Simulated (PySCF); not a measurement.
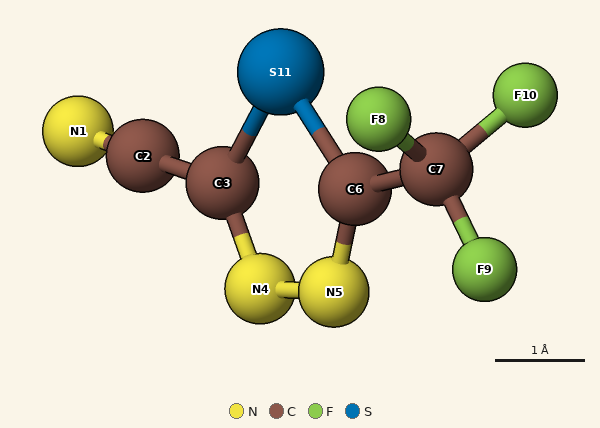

Fig. 1: The input geometry (ball-and-stick view, seen at a tilt; atoms are numbered from 1 in the order of the input).

# C$_{4}$F$_{3}$N$_{3}$S: spin–spin coupling calculation

C$_{4}$F$_{3}$N$_{3}$S, SMILES N#Cc1nnc(C(F)(F)F)s1, computed with PBE0/pcSseg-1 indirect spin-spin coupling, non-relativistic, gas phase (PySCF 2.14.0).

Some settings of this run were made unusual or wrong on purpose. The geometry comes from this level: GFN2-xTB.

## Input file
```
{"job": {"kind": "j", "xc": "PBE0", "basis": "pcSseg-1", "grid": 0, "scf": {"level_shift": 2.0, "max_cycle": 81}}, "charge": 0, "multiplicity": 1}
N      4.057040    -1.163823     0.128860
C      2.994078    -0.760674    -0.002120
C      1.677919    -0.287164    -0.139244
N      1.305235     0.645424    -0.958651
N      0.032086     0.915873    -0.907344
C     -0.617251     0.203233    -0.048012
C     -2.088360     0.326037     0.198784
F     -2.343157     0.650020     1.475938
F     -2.656535     1.247995    -0.568124
F     -2.719676    -0.835737    -0.030736
S      0.364045    -0.938514     0.824686
```

The first line tells a small driver script what to run in PySCF; the rest is the geometry in Å.

Run on 1 CPU thread, shared host.

Run as:
```bash
OMP_NUM_THREADS=1 python <driver script> task.json out
```

## Log
```
final grid: 12416 points
cycle   1  E = -1012.2408467443  dE =  3.413e+00  |g| = 2.178e+00  |ddm| = 3.550e+00
cycle   2  E = -1013.2005307263  dE = -9.597e-01  |g| = 7.224e-01  |ddm| = 1.020e+00
cycle   3  E = -1013.3152321762  dE = -1.147e-01  |g| = 4.205e-01  |ddm| = 4.703e-01
cycle   4  E = -1013.3562019464  dE = -4.097e-02  |g| = 2.953e-01  |ddm| = 3.376e-01
cycle   5  E = -1013.3767290090  dE = -2.053e-02  |g| = 2.190e-01  |ddm| = 2.467e-01
cycle   6  E = -1013.3875375895  dE = -1.081e-02  |g| = 1.669e-01  |ddm| = 1.794e-01
cycle   7  E = -1013.3938372466  dE = -6.300e-03  |g| = 1.267e-01  |ddm| = 1.290e-01
cycle   8  E = -1013.3972825076  dE = -3.445e-03  |g| = 1.024e-01  |ddm| = 9.648e-02
cycle   9  E = -1013.3994296926  dE = -2.147e-03  |g| = 8.348e-02  |ddm| = 7.213e-02
cycle  10  E = -1013.4008073539  dE = -1.378e-03  |g| = 6.829e-02  |ddm| = 5.445e-02
[... 44 cycles left out ...]
cycle  55  E = -1013.4036616041  dE = -2.254e-09  |g| = 9.600e-05  |ddm| = 3.786e-05
cycle  56  E = -1013.4036616059  dE = -1.749e-09  |g| = 8.462e-05  |ddm| = 3.328e-05
cycle  57  E = -1013.4036616072  dE = -1.356e-09  |g| = 7.462e-05  |ddm| = 2.921e-05
cycle  58  E = -1013.4036616083  dE = -1.048e-09  |g| = 6.591e-05  |ddm| = 2.562e-05
cycle  59  E = -1013.4036616091  dE = -8.176e-10  |g| = 5.823e-05  |ddm| = 2.242e-05
cycle  60  E = -1013.4036616097  dE = -6.271e-10  |g| = 5.150e-05  |ddm| = 1.962e-05
cycle  61  E = -1013.4036616102  dE = -4.950e-10  |g| = 4.549e-05  |ddm| = 1.722e-05
cycle  62  E = -1013.4036616106  dE = -3.911e-10  |g| = 3.991e-05  |ddm| = 1.541e-05
cycle  63  E = -1013.4036616109  dE = -2.922e-10  |g| = 3.533e-05  |ddm| = 1.320e-05
cycle  64  E = -1013.4036616111  dE = -2.287e-10  |g| = 3.132e-05  |ddm| = 1.162e-05
level shift removed, Fock matrix diagonalised once more
converged SCF energy = -1013.4036616111

Indirect spin-spin couplings (Hz)
  i      j    bonds     total        FC       PSO       DSO        SD
  1 C    7 F    5     -0.730    -0.797     0.155    -0.146     0.058
  1 C    8 F    5      1.024     1.031     0.158    -0.177     0.012
  1 C    9 F    5     -0.713    -0.779     0.155    -0.146     0.057
  2 C    8 F    4      2.786     1.952     0.598    -0.229     0.466
  3 N    8 F    4      0.391    -0.158     0.271     0.085     0.193
  4 N    7 F    3     -2.065    -2.351    -0.875     0.062     1.100
  4 N    8 F    3     -3.000    -3.076     0.589    -0.118    -0.394
  4 N    9 F    3     -2.057    -2.333    -0.881     0.063     1.094
  5 C    7 F    2     39.418    39.443    -1.887     0.326     1.536
  5 C    8 F    2     34.115    34.327    -0.844     0.267     0.365
  5 C    9 F    2     39.478    39.516    -1.896     0.326     1.532
  6 C    7 F    1   -261.037  -237.131   -33.779     1.538     8.335
  6 C    8 F    1   -272.173  -240.529   -39.893     1.532     6.717
  6 C    9 F    1   -261.185  -237.306   -33.756     1.538     8.339
  7 F    8 F    2    141.682   114.753   -24.201    -0.184    51.313
  7 F    9 F    2    161.257   124.699   -19.392    -0.095    56.045
  7 F   10 S    3     -0.775     0.514    -1.070     0.027    -0.245
  8 F    9 F    2    142.028   114.561   -23.725    -0.184    51.375
  8 F   10 S    3      4.186     0.282     2.227    -0.084     1.762
  9 F   10 S    3     -0.785     0.512    -1.086     0.027    -0.239
```

## Outcome

```tsv
quantity	value
outcome	converged
total energy	−1013.403662 hartree
HOMO	−8.99 eV
LUMO	−3.44 eV
dipole moment	2.59 D
wall time	56 s
peak memory	0.92 GiB
```

## Diagnosis

Some settings of this run were drawn to be unusual or wrong; see grid = 0. It converged; results that depend on the unusual settings are not reference values.

Hardware used: one thread of Intel Xeon at 2.6 GHz. The machine was shared with other jobs.
